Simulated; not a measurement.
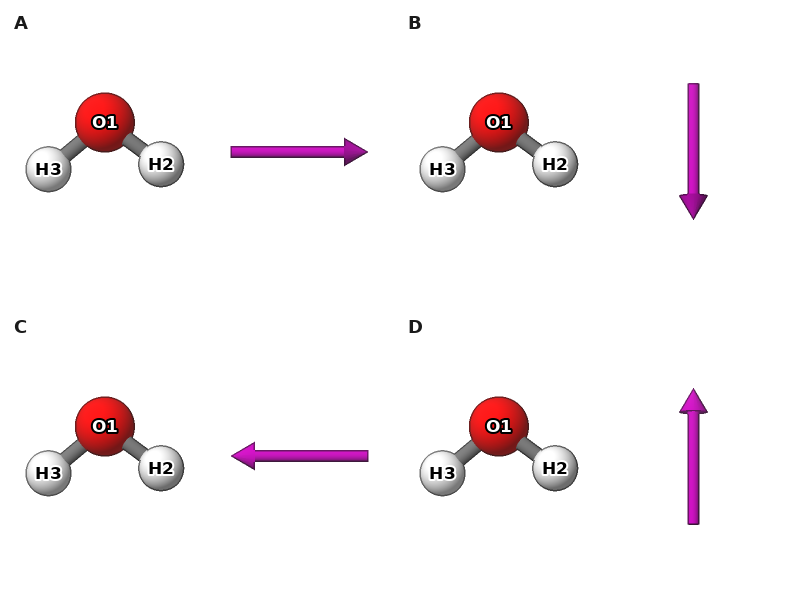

The same molecule four times, each with an arrow. The computed structure is the end point of a PBE0-D4/def2-TZVP optimisation. Properties computed with RKS PBE0-D4/def2-TZVP.

### Which arrow points along the dipole moment, from the negative to the positive end?

B. The dipole moment is 2.07 D; it points from the side of O1 to the side of H2, H3 (the outermost atoms at the two ends).

The PBE0-D4/def2-TZVP relaxation behind this (3 atoms in its input) took 0.8 s of wall time on 4 threads of Arm Neoverse V1. The host was shared, so the time is rough. The program was a development build.
